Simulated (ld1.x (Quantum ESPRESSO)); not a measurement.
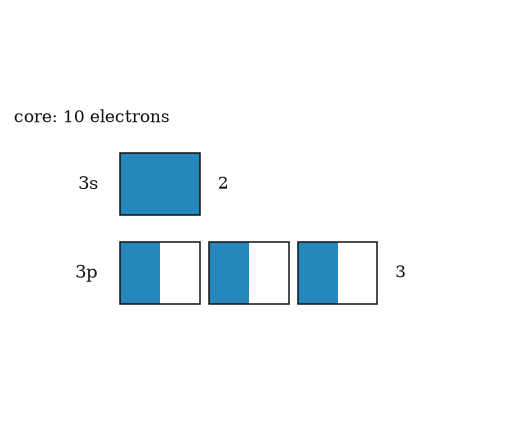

Figure 1. The valence shells of the reference configuration: a box for each of the 2l + 1 orbitals, shaded by the share of the shell that is filled, with the electron count at the right.

**Pseudopotential generation, with input and output: P**

- system: phosphorus (P, Z = 15), core [Ne], reference valence 3s2 3p3, valence charge 5.
- method: PAW potential, PBE, non-relativistic, made with ld1.x (Quantum ESPRESSO) 7.5

## Input
```
 &input
   title='P', zed=15., rel=0, dft='PBE', iswitch=3,
   config='[Ne] 3s2 3p3 3d-2',
   nld=3, rlderiv=2.45, eminld=-3.0, emaxld=5.0, deld=0.02
 /
 &inputp
   pseudotype=3, lpaw=.true., tm=.true., lloc=-1, rcloc=1.95,
   nlcc=.true., new_core_ps=.true., rcore=1.85,
   which_augfun='PSQ', rmatch_augfun_nc=.true.,
   file_pseudopw='P.UPF', file_wfcaegen='ae.wfc', file_wfcncgen='nc.wfc', file_beta='beta', file_chi='chi', file_wfcusgen='us.wfc'
 /
6
3S  1  0   2.00   0.00  1.40  1.80  0.0
3S  1  0   0.00  -0.10  1.40  1.80  0.0
3P  2  1   3.00   0.00  1.70  2.05  0.0
3P  2  1   0.00   0.15  1.70  2.05  0.0
3D  3  2  -2.00   0.20  1.75  2.25  0.0
3D  3  2  -2.00   1.60  1.75  2.25  0.0
 &test
   configts(1)='3s2 3p3'
 /
```

Command:
```bash
ld1.x < P.in > P.out
```

## The program's output
```
     Program LD1 v.7.5
     --------------------------- All-electron run ----------------------------

     P

     atomic number is 15.00
     dft =PBE   lsd =0 sic =0 latt =0  beta=0.20 tr2=1.0E-14
     Exchange-correlation= PBE
                           (   1   4   3   4   0   0   0)
     mesh =1147 r(mesh) = 101.18493 a.u. xmin = -7.00 dx = 0.01250
     1 Ry =  13.60569312 eV

     n l     nl                  e(Ry)          e(Ha)          e(eV)
     1 0     1S 1( 2.00)      -152.7160       -76.3580     -2077.8067
     2 0     2S 1( 2.00)       -12.7198        -6.3599      -173.0613
     2 1     2P 1( 6.00)        -9.1512        -4.5756      -124.5080
     3 0     3S 1( 2.00)        -1.0213        -0.5106       -13.8952
     3 1     3P 1( 3.00)        -0.4055        -0.2028        -5.5176

     final scf error:  1.7E-15 reached in  26 iterations

     Etot =    -682.095522 Ry,    -341.047761 Ha,   -9280.382359 eV

     Ekin =     681.146967 Ry,     340.573484 Ha,    9267.476609 eV
     Encl =   -1623.813718 Ry,    -811.906859 Ha,  -22093.111137 eV
     Eh   =     306.420233 Ry,     153.210117 Ha,    4169.059659 eV
     Exc  =     -45.849005 Ry,     -22.924502 Ha,    -623.807490 eV

     normalization and overlap integrals

     s(1S/1S) =  1.000000  <r> =   0.1040  <r2> =    0.0145  r(max) =   0.0684
     s(2S/2S) =  1.000000  <r> =   0.5217  <r2> =    0.3244  r(max) =   0.4187
     s(2P/2P) =  1.000000  <r> =   0.4858  <r2> =    0.2963  r(max) =   0.3559
     s(3S/3S) =  1.000000  <r> =   1.9015  <r2> =    4.2098  r(max) =   1.5753
     s(3P/3P) =  1.000000  <r> =   2.3723  <r2> =    6.7831  r(max) =   1.8302

     ------------------------ End of All-electron run ------------------------

     --------------------- Generating PAW atomic setup --------------------

      Generating local potential from pseudized AE potential:
      Matching radius rcloc =   1.9500

      Local pseudo, rcloc= 1.948 Estimated cut-off energy=     6.46 Ry

      Computing core charge for nlcc:

       r > 1.85 : true rho core
      Core charge pseudized with two Bessel functions
      Integrated core pseudo-charge :   0.24
      Wfc-us  3S rcutus= 1.808  Estimated cut-off energy=    14.18 Ry
      Wfc-us  3S rcutus= 1.808  Estimated cut-off energy=    16.17 Ry
      Wfc-us  3P rcutus= 2.048  Estimated cut-off energy=    18.14 Ry
      Wfc-us  3P rcutus= 2.048  Estimated cut-off energy=    19.45 Ry
      Wfc-us  3D rcutus= 2.264  Estimated cut-off energy=    20.96 Ry
      Wfc-us  3D rcutus= 2.264  Estimated cut-off energy=    25.00 Ry

     Required augmentation: PSQ   radius:    2.250000

 %%%%%%%%%%%%%%%%%%%%%%%%%%%%%%%%%%%%%%%%%%%%%%%%%%%%%%%%%%%%%%%%%%%%%%%%%%%%%%
     Error in routine find_q (1):
     problem finding q
 %%%%%%%%%%%%%%%%%%%%%%%%%%%%%%%%%%%%%%%%%%%%%%%%%%%%%%%%%%%%%%%%%%%%%%%%%%%%%%

     stopping ...
```

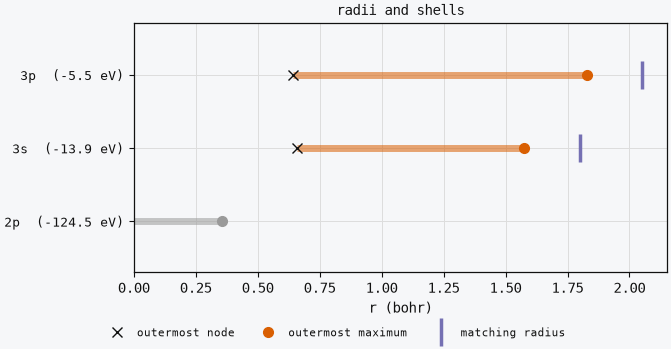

Figure 2. Outer shells of the all-electron reference atom: each bar runs from the outermost node (or the nucleus) to the outermost maximum of u(r); the tick is the radius chosen for the pseudo-wave. Shells without a tick have no pseudo-wave of their own. Levels, nodes and maxima are from ld1.x, non-relativistic.

- Radii against the shells: 3s: 1.80 bohr, outside the maximum; 3p: 2.05 bohr, outside the maximum.

## Outcome

- outcome: ended with an error
- hardware: 1 CPU thread, shared host
- wall time: 0.58 s

## Diagnosis

The generator stopped with the message “find_q: problem finding q”. In words: no Bessel wave vectors were found that match the logarithmic derivative at the chosen radius.
